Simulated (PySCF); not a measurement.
## Geometry relaxation of C3H2F4 (part 1 of 2)

- system: C3H2F4
- method: HF/6-31G*, RHF (PySCF 2.14.0)

The geometry comes from this level: PBE0-D4/def2-TZVP symmetrised. Figures and captions count atoms from 1; the log counts them from 0 in places.

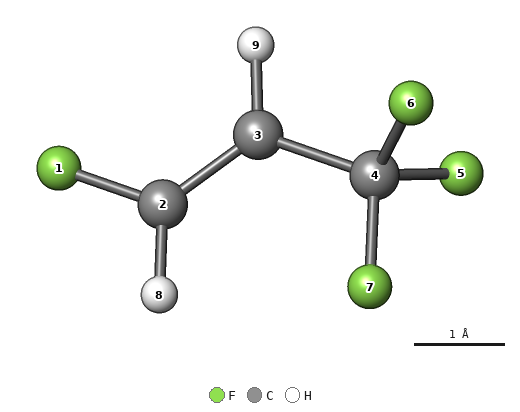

*The starting structure (ball-and-stick view, seen at a tilt; atoms are numbered from 1 in the order of the input).*

Bond lengths as drawn: C–C 1.32 to 1.49 Å, C–F 1.33 to 1.34 Å and C–H 1.08 Å.

**Input file (run.py)**
```python
# F/C=C/C(F)(F)F
from pyscf import gto, symm
from pyscf.hessian import thermo
from pyscf.geomopt.geometric_solver import kernel as optimise

mol = gto.M(
    atom='''
F      1.215735    -4.326596     3.021587
C      1.144360    -2.621950     1.187759
C     -0.363415    -0.641498     1.306623
C     -0.445883     1.270319    -0.746489
F     -2.770977     1.454152    -1.737673
F      0.158306     3.573971     0.118548
F      1.141487     0.737284    -2.642773
H      2.425254    -3.043982    -0.352462
H     -1.603038    -0.325536     2.902667
''',
    verbose=3,
    unit='bohr',
    spin=0,
    max_memory=1860,
    basis='6-31g*',
)

mf = mol.RHF()
mf.conv_tol = 1e-10
converged, mol_eq = optimise(mf, maxsteps=80)
print('converged:', converged)
print(mol_eq.tostring())

mf.reset(mol_eq)
mol = mol_eq
mf.kernel()
e_final = mf.e_tot
print('E = %.10f Eh' % e_final)
hess = mf.Hessian().kernel()
modes = thermo.harmonic_analysis(mol, hess)
thermo.dump_normal_mode(mol, modes)
symm.geom.TOLERANCE = 1e-3  # for the symmetry number
th = thermo.thermo(mf, modes['freq_au'], 298.15, 101325)
thermo.dump_thermo(mol, th)
```

Hardware: 1 thread of Arm Neoverse V1, 24 GiB of memory available, shared host.

Run as:
```bash
OMP_NUM_THREADS=1 python run.py
```

**Output**
```
[file] SyntaxWarning: invalid escape sequence '\W'
  S = {(paw_set(r)[0], bool(re.search(r"spin_orbit\W+true|paw_fr", str((r.get("files") or {}).get("input") or "")) or re.search("(?i)spin.orbit\W+(value\W+)?(true|yes)|value\W+spin-orbit", json.dumps(r.get("inputs"), default=str)))) for r in records}

#|     Arguments passed to driver run_optimizer():      |#
customengine              <pyscf.geomopt.geometric_solver.PySCFEngine object>
maxiter                   80
----------------------------------------------------------
Custom engine selected.
Bonds will be generated from interatomic distances less than 1.20 times sum of covalent radii
27 internal coordinates being used (instead of 27 Cartesians)
Internal coordinate system (atoms numbered from 1):
Distance 1-2
Distance 2-3
Distance 2-8
Distance 3-4
Distance 3-9
Distance 4-5
Distance 4-6
Distance 4-7
Angle 1-2-8
Angle 3-2-8
Angle 2-3-9
Angle 4-3-9
Angle 3-4-5
Angle 3-4-6
Angle 3-4-7
Angle 5-4-6
Angle 5-4-7
Angle 6-4-7
Out-of-Plane 2-1-3-8
Out-of-Plane 3-2-4-9
Dihedral 1-2-3-4
Dihedral 1-2-3-9
Dihedral 8-2-3-4
Dihedral 8-2-3-9
Dihedral 2-3-4-5
Dihedral 2-3-4-6
Dihedral 2-3-4-7
Dihedral 9-3-4-5
Dihedral 9-3-4-6
Dihedral 9-3-4-7
Translation-X 1-9
Translation-Y 1-9
Translation-Z 1-9
Rotation-A 1-9
Rotation-B 1-9
Rotation-C 1-9
<class 'geometric.internal.Distance'> : 8
<class 'geometric.internal.Angle'> : 10
<class 'geometric.internal.OutOfPlane'> : 2
<class 'geometric.internal.Dihedral'> : 10
<class 'geometric.internal.TranslationX'> : 1
<class 'geometric.internal.TranslationY'> : 1
<class 'geometric.internal.TranslationZ'> : 1
<class 'geometric.internal.RotationA'> : 1
<class 'geometric.internal.RotationB'> : 1
<class 'geometric.internal.RotationC'> : 1
> ===== Optimization Info: ====
> Job type: Energy minimization
> Maximum number of optimization cycles: 80
> Initial / maximum trust radius (Angstrom): 0.100 / 0.300
> Convergence Criteria:
> Will converge when all 5 criteria are reached:
>  |Delta-E| < 1.00e-06
>  RMS-Grad  < 3.00e-04
>  Max-Grad  < 4.50e-04
>  RMS-Disp  < 1.20e-03
>  Max-Disp  < 1.80e-03
> === End Optimization Info ===

Geometry optimization cycle 1
Cartesian coordinates (Angstrom)
 Atom        New coordinates             dX        dY        dZ
   F   0.643339  -2.289536   1.598955   -0.000000  0.000000  0.000000
   C   0.605569  -1.387476   0.628535    0.000000  0.000000  0.000000
   C  -0.192311  -0.339466   0.691435    0.000000  0.000000  0.000000
   C  -0.235951   0.672224  -0.395025    0.000000  0.000000  0.000000
   F  -1.466338   0.769504  -0.919537    0.000000 -0.000000  0.000000
   F   0.083772   1.891264   0.062733    0.000000  0.000000  0.000000
   F   0.604049   0.390154  -1.398495   -0.000000  0.000000  0.000000
   H   1.283389  -1.610806  -0.186515    0.000000  0.000000  0.000000
   H  -0.848291  -0.172266   1.536025    0.000000  0.000000  0.000000
converged SCF energy = -512.498675079016
--------------- RHF_Scanner gradients ---------------
         x                y                z
0 F     0.0003077026    -0.0058304195     0.0061706252
1 C     0.0007585166    -0.0028845336     0.0020954494
2 C    -0.0032659887     0.0086214313    -0.0046759382
3 C     0.0029065765    -0.0128893975     0.0103844738
4 F    -0.0169840691     0.0005482815    -0.0065288942
5 F     0.0045098904     0.0159889819     0.0070598796
6 F     0.0101876934    -0.0035285248    -0.0120375523
7 H     0.0060603103    -0.0012014636    -0.0081965704
8 H    -0.0044806321     0.0011756442     0.0057285271
----------------------------------------------
cycle 1: E = -512.498675079  dE = -512.499  norm(grad) = 0.0394046
Step    0 : Gradient = 1.313e-02/1.820e-02 (rms/max) Energy = -512.4986750790
Hessian Eigenvalues: 2.30000e-02 2.30000e-02 2.52794e-02 ... 5.74974e-01 6.05901e-01 6.22635e-01

Geometry optimization cycle 2
Cartesian coordinates (Angstrom)
 Atom        New coordinates             dX        dY        dZ
   F   0.630078  -2.270030   1.597657   -0.013261  0.019506 -0.001298
   C   0.607049  -1.383961   0.622160    0.001480  0.003515 -0.006375
   C  -0.185020  -0.344603   0.685719    0.007291 -0.005137 -0.005716
   C  -0.237296   0.672573  -0.393332   -0.001345  0.000349  0.001693
   F  -1.451901   0.771735  -0.911339    0.014437  0.002231  0.008198
   F   0.076164   1.877648   0.056990   -0.007608 -0.013616 -0.005743
   F   0.590792   0.400736  -1.389771   -0.013257  0.010582  0.008724
   H   1.279921  -1.616903  -0.174054   -0.003468 -0.006097  0.012461
   H  -0.832560  -0.183601   1.524082    0.015731 -0.011335 -0.011944
converged SCF energy = -512.499755459437
--------------- RHF_Scanner gradients ---------------
         x                y                z
0 F    -0.0016063703     0.0021970625     0.0000315730
1 C     0.0014777116     0.0003764780    -0.0027722987
2 C     0.0007576765    -0.0020498692     0.0011278023
3 C     0.0010765999    -0.0046375961     0.0037221632
4 F     0.0009023465     0.0013550360    -0.0007699857
5 F    -0.0005675387     0.0002764224    -0.0017026220
6 F    -0.0014799078     0.0017882945     0.0002706085
7 H    -0.0010869166     0.0005387158     0.0011013482
8 H     0.0005263988     0.0001554561    -0.0010085889
----------------------------------------------
cycle 2: E = -512.499755459  dE = -0.00108038  norm(grad) = 0.00871742
Step    1 : Displace = 1.624e-02/2.362e-02 (rms/max) Trust = 1.000e-01 (=) Grad = 2.906e-03/6.043e-03 (rms/max) E (change) = -512.4997554594 (-1.080e-03) Quality = 0.871
Hessian Eigenvalues: 2.30000e-02 2.30000e-02 2.52794e-02 ... 5.80015e-01 6.08795e-01 6.77213e-01

Geometry optimization cycle 3
Cartesian coordinates (Angstrom)
 Atom        New coordinates             dX        dY        dZ
   F   0.664717  -2.299047   1.576082    0.034639 -0.029017 -0.021575
   C   0.594613  -1.378370   0.635460   -0.012436  0.005591  0.013299
   C  -0.195548  -0.336202   0.692730   -0.010528  0.008401  0.007011
   C  -0.236349   0.674050  -0.396616    0.000947  0.001477 -0.003284
   F  -1.447468   0.768571  -0.918156    0.004433 -0.003165 -0.006816
   F   0.082908   1.876081   0.051609    0.006745 -0.001567 -0.005381
   F   0.598732   0.381025  -1.379807    0.007940 -0.019711  0.009964
   H   1.260824  -1.592869  -0.171289   -0.019098  0.024034  0.002765
   H  -0.845202  -0.169644   1.528098   -0.012642  0.013957  0.004017
converged SCF energy = -512.499514443275
--------------- RHF_Scanner gradients ---------------
         x                y                z
0 F     0.0043941421    -0.0037712295    -0.0026353035
1 C    -0.0056570641     0.0029956113     0.0055164261
2 C     0.0013616140     0.0028631567    -0.0054215247
3 C    -0.0002785609     0.0014480589    -0.0011977249
4 F     0.0013379492    -0.0004065541     0.0007922905
5 F    -0.0002707852    -0.0015774422    -0.0002301353
6 F    -0.0009872461    -0.0003956719     0.0020119069
7 H    -0.0010673699    -0.0004150990     0.0021578020
8 H     0.0011673209    -0.0007408301    -0.0009937370
----------------------------------------------
cycle 3: E = -512.499514443  dE = 0.000241016  norm(grad) = 0.0131977
Step    2 : Displace = 2.390e-02/5.010e-02 (rms/max) Trust = 1.414e-01 (+) Grad = 4.399e-03/8.450e-03 (rms/max) E (change) = -512.4995144433 (+2.410e-04) Quality = -1.169
Rejecting step - quality is lower than -1.0
Hessian Eigenvalues: 2.30000e-02 2.30000e-02 2.52794e-02 ... 5.80015e-01 6.08795e-01 6.77213e-01

Geometry optimization cycle 4
Cartesian coordinates (Angstrom)
 Atom        New coordinates             dX        dY        dZ
   F   0.646865  -2.284792   1.588029   -0.017852  0.014255  0.011947
   C   0.601323  -1.381611   0.628522    0.006710 -0.003241 -0.006938
   C  -0.190339  -0.340210   0.689090    0.005209 -0.004008 -0.003640
   C  -0.236917   0.673849  -0.395430   -0.000568 -0.000201  0.001185
   F  -1.450554   0.770125  -0.914535   -0.003086  0.001554  0.003621
   F   0.079438   1.877415   0.055019   -0.003470  0.001335  0.003411
   F   0.595237   0.390844  -1.385486   -0.003495  0.009819 -0.005679
   H   1.271432  -1.605696  -0.173451    0.010608 -0.012826 -0.002161
   H  -0.839258  -0.176330   1.526353    0.005944 -0.006686 -0.001745
converged SCF energy = -512.499814502389
--------------- RHF_Scanner gradients ---------------
         x                y                z
0 F     0.0013086094    -0.0011802402    -0.0007150819
1 C    -0.0015539159     0.0011298908     0.0011557152
2 C     0.0004754950     0.0011290850    -0.0020506233
3 C     0.0003597361    -0.0013176385     0.0010083071
4 F     0.0004932650     0.0003390186    -0.0000034122
5 F    -0.0002842580    -0.0002281061    -0.0004955337
6 F    -0.0006675633     0.0003244507     0.0006683463
7 H    -0.0007130417     0.0000018826     0.0011238231
8 H     0.0005816733    -0.0001983429    -0.0006915406
----------------------------------------------
cycle 4: E = -512.499814502  dE = -0.000300059  norm(grad) = 0.00464689
Step    3 : Displace = 1.156e-02/2.435e-02 (rms/max) Trust = 1.195e-02 (x) Grad = 1.549e-03/2.389e-03 (rms/max) E (change) = -512.4998145024 (-5.904e-05) Quality = 0.371
Hessian Eigenvalues: 2.30000e-02 2.30000e-02 2.52794e-02 ... 5.79228e-01 6.10804e-01 7.46292e-01

Geometry optimization cycle 5
Cartesian coordinates (Angstrom)
 Atom        New coordinates             dX        dY        dZ
   F   0.639144  -2.276926   1.591213   -0.007722  0.007866  0.003184
   C   0.604059  -1.381230   0.623819    0.002735  0.000381 -0.004703
   C  -0.190419  -0.340529   0.689571   -0.000080 -0.000318  0.000481
   C  -0.237210   0.675343  -0.396760   -0.000293  0.001494 -0.001330
   F  -1.452984   0.767518  -0.913195   -0.002430 -0.002607  0.001340
   F   0.080659   1.877354   0.058646    0.001221 -0.000061  0.003627
   F   0.596921   0.388849  -1.385867    0.001684 -0.001995 -0.000381
   H   1.276393  -1.607957  -0.178642    0.004962 -0.002261 -0.005192
   H  -0.839336  -0.178828   1.529327   -0.000079 -0.002498  0.002974
converged SCF energy = -512.499829460693
--------------- RHF_Scanner gradients ---------------
         x                y                z
0 F    -0.0004194572     0.0004083479     0.0001900824
1 C     0.0008999466    -0.0006631407    -0.0006562169
2 C    -0.0010328425     0.0006637477     0.0008794220
3 C     0.0003238369     0.0011242864    -0.0017929288
4 F    -0.0010776192    -0.0007885075     0.0003750548
5 F     0.0003878290     0.0002560645     0.0012975655
6 F     0.0007894689    -0.0010454193    -0.0000403031
7 H     0.0004684440    -0.0000823316    -0.0006465021
8 H    -0.0003396065     0.0001269526     0.0003938262
----------------------------------------------
cycle 5: E = -512.499829461  dE = -1.49583e-05  norm(grad) = 0.00392366
Step    4 : Displace = 5.515e-03/1.148e-02 (rms/max) Trust = 1.195e-02 (=) Grad = 1.308e-03/2.141e-03 (rms/max) E (change) = -512.4998294607 (-1.496e-05) Quality = 0.299
Hessian Eigenvalues: 2.30000e-02 2.30000e-02 2.52794e-02 ... 5.79776e-01 6.27009e-01 7.36765e-01

Geometry optimization cycle 6
Cartesian coordinates (Angstrom)
 Atom        New coordinates             dX        dY        dZ
   F   0.636405  -2.278347   1.597230   -0.002739 -0.001421  0.006017
   C   0.605435  -1.385776   0.626815    0.001376 -0.004546  0.002997
   C  -0.185948  -0.342887   0.685170    0.004471 -0.002359 -0.004401
   C  -0.238317   0.677375  -0.397325   -0.001107  0.002032 -0.000565
   F  -1.454250   0.771480  -0.912315   -0.001266  0.003962  0.000880
   F   0.077180   1.879694   0.058126   -0.003480  0.002339 -0.000521
   F   0.592326   0.400256  -1.391672   -0.004595  0.011406 -0.005805
   H   1.279218  -1.617266  -0.172469    0.002825 -0.009309  0.006173
   H  -0.834821  -0.180932   1.524552    0.004515 -0.002104 -0.004775
converged SCF energy = -512.499839206511
--------------- RHF_Scanner gradients ---------------
         x                y                z
0 F    -0.0001322548     0.0000022199     0.0002067714
1 C     0.0001235271    -0.0007348567     0.0006403692
2 C     0.0004767048    -0.0003352813    -0.0003662603
3 C    -0.0004189036     0.0003323656     0.0002855067
4 F    -0.0002195203     0.0001240982    -0.0002920622
5 F     0.0001068462     0.0003547516    -0.0000874885
6 F    -0.0000131895     0.0002432901    -0.0002522903
7 H     0.0001458773    -0.0000159492    -0.0002112778
8 H    -0.0000690872     0.0000293618     0.0000767319
----------------------------------------------
cycle 6: E = -512.499839207  dE = -9.74582e-06  norm(grad) = 0.00153668
Step    5 : Displace = 7.667e-03/1.360e-02 (rms/max) Trust = 1.195e-02 (=) Grad = 5.122e-04/9.825e-04 (rms/max) E (change) = -512.4998392065 (-9.746e-06) Quality = 0.384
Hessian Eigenvalues: 2.29999e-02 2.30000e-02 2.52794e-02 ... 6.05734e-01 6.11233e-01 7.39531e-01

Geometry optimization cycle 7
Cartesian coordinates (Angstrom)
 Atom        New coordinates             dX        dY        dZ
   F   0.642725  -2.280312   1.589525    0.006320 -0.001965 -0.007704
   C   0.602678  -1.381123   0.625845   -0.002756  0.004653 -0.000971
   C  -0.190864  -0.341343   0.691149   -0.004916  0.001545  0.005979
   C  -0.236892   0.673455  -0.395076    0.001425 -0.003920  0.002249
   F  -1.449904   0.770160  -0.915189    0.004345 -0.001320 -0.002874
   F   0.079907   1.877211   0.054224    0.002728 -0.002483 -0.003902
   F   0.595498   0.390634  -1.385731    0.003172 -0.009622  0.005941
   H   1.273534  -1.605680  -0.176721   -0.005684  0.011586 -0.004252
   H  -0.839453  -0.179407   1.530086   -0.004632  0.001525  0.005534
converged SCF energy = -512.499841166021
--------------- RHF_Scanner gradients ---------------
         x                y                z
0 F     0.0001869024    -0.0001067566    -0.0001690383
1 C    -0.0004510305     0.0008818146    -0.0003037150
2 C    -0.0000189227    -0.0002567569     0.0003192117
3 C     0.0004670355    -0.0011438535     0.0005842895
4 F     0.0006940541     0.0004220564    -0.0000619349
5 F    -0.0003072328    -0.0002962569    -0.0006929506
6 F    -0.0004824734     0.0005493836     0.0001267337
7 H    -0.0001924280     0.0000290040     0.0002717095
8 H     0.0001040955    -0.0000786348    -0.0000743056
----------------------------------------------
cycle 7: E = -512.499841166  dE = -1.95951e-06  norm(grad) = 0.0022793
Step    6 : Displace = 8.517e-03/1.359e-02 (rms/max) Trust = 1.195e-02 (=) Grad = 7.598e-04/1.367e-03 (rms/max) E (change) = -512.4998411660 (-1.960e-06) Quality = 0.123
Hessian Eigenvalues: 2.29999e-02 2.30000e-02 2.52794e-02 ... 5.75537e-01 6.53771e-01 7.33897e-01

Geometry optimization cycle 8
Cartesian coordinates (Angstrom)
 Atom        New coordinates             dX        dY        dZ
   F   0.639892  -2.278838   1.592269   -0.002833  0.001474  0.002743
   C   0.603855  -1.382543   0.625642    0.001177 -0.001421 -0.000203
   C  -0.188986  -0.341401   0.688260    0.001879 -0.000058 -0.002889
   C  -0.237562   0.675391  -0.396250   -0.000670  0.001936 -0.001174
   F  -1.452355   0.769617  -0.913376   -0.002451 -0.000543  0.001813
   F   0.079229   1.877927   0.057143   -0.000678  0.000716  0.002919
   F   0.594923   0.392818  -1.387325   -0.000575  0.002184 -0.001594
   H   1.275957  -1.610034  -0.175539    0.002423 -0.004354  0.001181
   H  -0.837726  -0.179341   1.527289    0.001727  0.000066 -0.002798
converged SCF energy = -512.499849208988
--------------- RHF_Scanner gradients ---------------
         x                y                z
0 F     0.0000078819     0.0000189826    -0.0000358301
1 C     0.0000266040    -0.0000108052    -0.0000277714
2 C    -0.0000111233     0.0001009275    -0.0000976544
3 C    -0.0000109481     0.0001719848    -0.0001773549
4 F    -0.0000974680    -0.0001227233     0.0000718501
5 F     0.0000475572    -0.0000180039     0.0001645910
6 F     0.0000470316    -0.0001625837     0.0001114579
7 H    -0.0000372581     0.0000105538     0.0000461559
8 H     0.0000277229     0.0000116674    -0.0000554440
----------------------------------------------
cycle 8: E = -512.499849209  dE = -8.04297e-06  norm(grad) = 0.00043861
Step    7 : Displace = 3.373e-03/5.123e-03 (rms/max) Trust = 4.258e-03 (-) Grad = 1.462e-04/2.473e-04 (rms/max) E (change) = -512.4998492090 (-8.043e-06) Quality = 0.876
Hessian Eigenvalues: 2.29998e-02 2.30001e-02 2.52794e-02 ... 5.79605e-01 6.43309e-01 7.26990e-01

Geometry optimization cycle 9
Cartesian coordinates (Angstrom)
 Atom        New coordinates             dX        dY        dZ
   F   0.639737  -2.278983   1.592713   -0.000154 -0.000145  0.000444
   C   0.603964  -1.382875   0.625842    0.000109 -0.000332  0.000200
   C  -0.188894  -0.341666   0.688397    0.000092 -0.000265  0.000137
   C  -0.237553   0.675399  -0.396277    0.000009  0.000008 -0.000027
   F  -1.452248   0.770093  -0.913570    0.000107  0.000475 -0.000194
   F   0.079023   1.878144   0.056737   -0.000207  0.000217 -0.000406
   F   0.594643   0.393738  -1.387950   -0.000280  0.000920 -0.000625
   H   1.276213  -1.610523  -0.175370    0.000256 -0.000489  0.000169
   H  -0.837658  -0.179730   1.527590    0.000069 -0.000389  0.000301
converged SCF energy = -512.499849520014
--------------- RHF_Scanner gradients ---------------
         x                y                z
0 F    -0.0000135840    -0.0000022081     0.0000249844
1 C     0.0000233654    -0.0000486204     0.0000150392
2 C    -0.0000245260    -0.0000056018     0.0000462477
3 C     0.0000120656    -0.0000233735     0.0000080402
4 F    -0.0000104779     0.0000265804    -0.0000181060
5 F    -0.0000081127     0.0000277973    -0.0000167362
6 F     0.0000109704     0.0000338003    -0.0000543312
7 H     0.0000329719    -0.0000091763    -0.0000409468
8 H    -0.0000226727     0.0000008019     0.0000358086
----------------------------------------------
cycle 9: E = -512.49984952  dE = -3.11027e-07  norm(grad) = 0.000136383
```

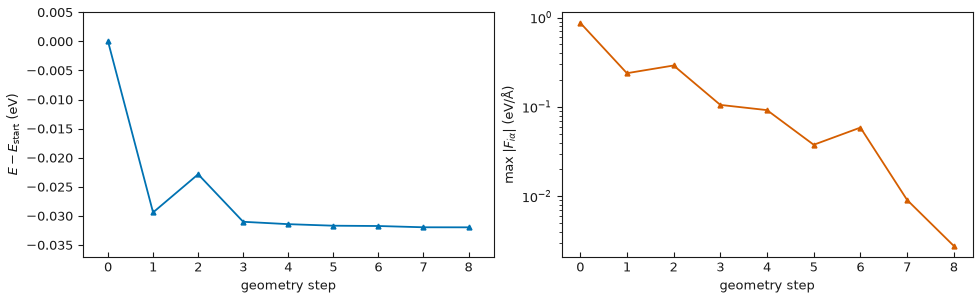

*Progress of the relaxation, step by step (steps are counted from 0).*

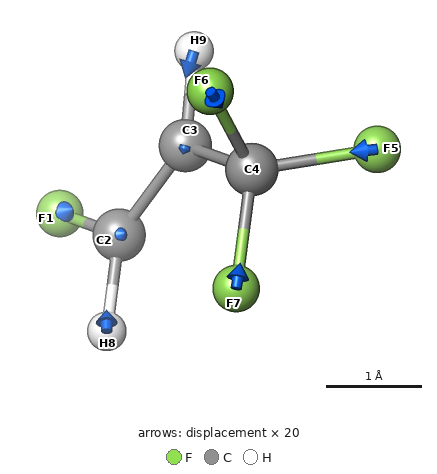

*The starting structure with the displacements as blue arrows, magnified 20 times (ball-and-stick view, seen at a tilt). The two geometries are laid on each other by the best rigid fit.*

The largest moves after the best rigid fit, 0.015 Å, are those of F5, F6 and H9. Largest moves by element: H 0.015 Å, F 0.015 Å, C 0.006 Å. Distances before and after: C4–F5 1.341 → 1.324 Å, C2–H8 1.083 → 1.070 Å, C2–C3 1.319 → 1.310 Å, F1–C2 1.325 → 1.319 Å. The energy falls by 0.032 eV in 8 geometry steps. The largest force component goes from 0.87 to 0.0028 eV/Å. (Atoms are counted from 1 in the order of the input.)

Cost: the PySCF run behind this (9 atoms in its input) took 3.5 min on one thread of Arm Neoverse V1. The machine was shared with other jobs, which can slow a run.
